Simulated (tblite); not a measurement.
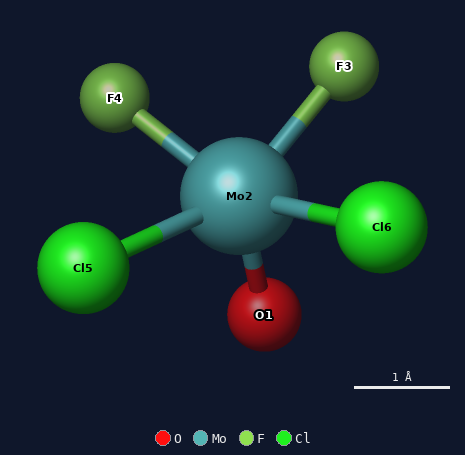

The input geometry (ball-and-stick view, seen at a tilt; atoms are numbered from 1 in the order of the input). Sticks mark near contacts. Bond lengths as drawn: Cl–Mo 2.26 Å, F–Mo 1.84 Å and Mo–O 1.64 Å.

# Property calculation of MoCl2OF2

The run: property calculation of MoCl2OF2, SMILES [O]=[Mo]([F])([F])([Cl])[Cl]. Method and program: GFN2-xTB, R-SCC (tblite 0.8.0).

The geometry comes from this level: PBE0-D4/def2-TZVP.

## Log
```
Total energy: -65346.43999187 kJ/mol
  MO   occupation   energy/eV
  16     2.0000     -13.6804
  17     2.0000     -13.6639
  18     2.0000     -13.5846
  19     2.0000     -13.2482
  20     2.0000     -13.1423
  21     0.0000     -10.5281
  22     0.0000      -8.5408
  23     0.0000      -8.4908
  24     0.0000      -7.6614
Dipole moment: 2.4057 D, components 1.5768 1.3077 1.2614
atom     charge    atomic energy/Eh
O 1     -0.3790      -3.998810
Mo2      1.1865      -2.363754
F 3     -0.2929      -4.738085
F 4     -0.2929      -4.738090
Cl5     -0.1108      -4.525189
Cl6     -0.1108      -4.525217
Wiberg-Mayer bond orders above 0.2:
  O1-Mo2  2.196
  Mo2-F3  1.032
  Mo2-F4  1.032
  Mo2-Cl5  1.277
  Mo2-Cl6  1.276
traceless quadrupole (xx xy yy xz yz zz, e bohr^2): [ 0.1911 -1.549  -0.8783  0.5647  0.1219  0.6872]
```

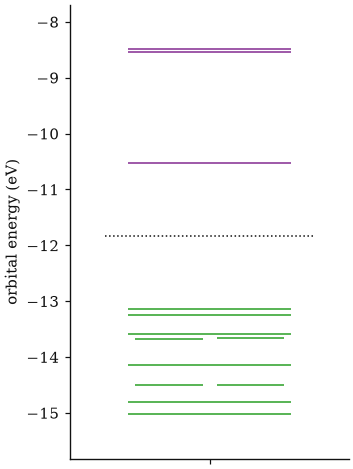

Orbital energies near the frontier; the dotted line parts filled from empty levels, and levels within 0.02 eV of each other stand side by side. Highest filled −13.14 eV, lowest empty −10.53 eV, 2.61 eV apart.

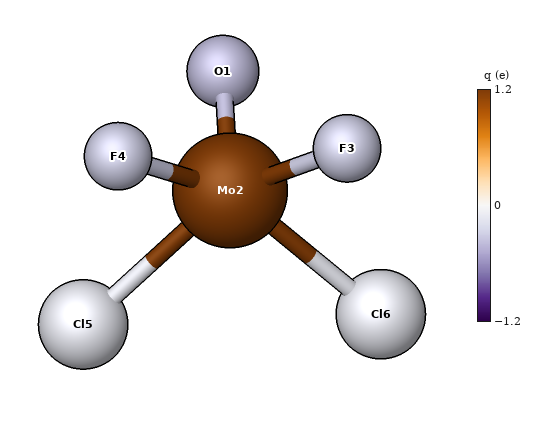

Mulliken charges, as the colour of each atom (ball-and-stick view, seen at a tilt; atoms are numbered from 1 in the order of the input). By element: O −0.38, Mo +1.19, F −0.29 and Cl −0.11 e.

This output came from the following input.

## Input (run.py)
```python
# GFN2-xTB single point with population analysis
import json
import numpy as np
from tblite.interface import Calculator

symbols = ["O", "Mo", "F", "F", "Cl", "Cl"]
numbers = np.array([8, 42, 9, 9, 17, 17])
positions = np.array([  # bohr
    [-1.706801, 0.034204, -2.770338],
    [-0.124155, -0.143430, -0.116029],
    [-2.370661, -1.322241, 2.268049],
    [1.122308, -3.389980, 0.046676],
    [3.850128, 1.006090, -1.201488],
    [-0.691262, 3.694226, 1.685825],
])

xtb = Calculator("GFN2-xTB", numbers, positions, charge=0, uhf=0)
xtb.set("verbosity", 0)
xtb.add("bond-orders")
xtb.add("molecular-multipoles")
res = xtb.singlepoint()

thr = 0.2
print(f"Total energy: {res.get('energy') * 2625.4996:.8f} kJ/mol")
eps = np.atleast_2d(res.get("orbital-energies")) * 27.211386
occ = np.atleast_2d(res.get("orbital-occupations"))
filled = occ.sum(axis=0) if eps.shape[0] == 1 else occ[0]
homo = np.nonzero(filled > 0.5)[0].max()
print("  MO   occupation   energy/eV")
for i in range(max(0, homo - 4), min(eps.shape[1], homo + 5)):
    print(f"{i + 1:4d} {filled[i]:10.4f} {eps[0, i]:12.4f}")
mu = res.get("dipole") * 2.541746
print(f"Dipole moment: {np.linalg.norm(mu):.4f} D, components " + " ".join(f"{c:.4f}" for c in mu))
q = res.get("charges")
print("atom     charge    atomic energy/Eh")
for i, (s, e) in enumerate(zip(symbols, res.get("energies"))):
    print(f"{s:<2}{i + 1:<3} {q[i]:9.4f} {e:14.6f}")
bo = res.get("bond-orders")
bo = bo[..., 0] if bo.ndim == 3 else bo
print("Wiberg-Mayer bond orders above {}:".format(thr))
for i in range(len(symbols)):
    for k in range(i):
        if bo[i, k] > thr:
            print(f"  {symbols[k]}{k + 1}-{symbols[i]}{i + 1}  {bo[i, k]:.3f}")
print("traceless quadrupole (xx xy yy xz yz zz, e bohr^2):", np.round(res.get("quadrupole"), 4))
out = {k: np.asarray(res.get(k)).tolist() for k in ("energy", "gradient", "charges", "dipole", "orbital-energies", "orbital-occupations", "bond-orders", "energies", "quadrupole")}
out.update(symbols=symbols, positions=(positions * 0.529177210903).tolist())
json.dump(out, open("results.json", "w"))
```

Launch command:
```bash
python run.py
```

## Key numbers

| quantity | value |
| --- | --- |
| outcome | converged |
| total energy | −24.889145 hartree |
| basis functions | 39 |
| largest force | 0.771 eV/Å |
| HOMO | −13.14 eV |
| LUMO | −10.53 eV |
| dipole moment | 2.41 D |
| hardware | 1 thread of Intel Xeon @ 3.00GHz (Skylake/Cascade Lake), 64 GiB of memory available, shared host |
| peak memory | 0.067 GiB |

Time and hardware: the tblite run behind this (6 atoms in its input) took 0.14 s (wall time) on one thread of Intel Xeon Platinum 8275CL (Skylake/Cascade Lake). The machine was shared, so the time is rough.
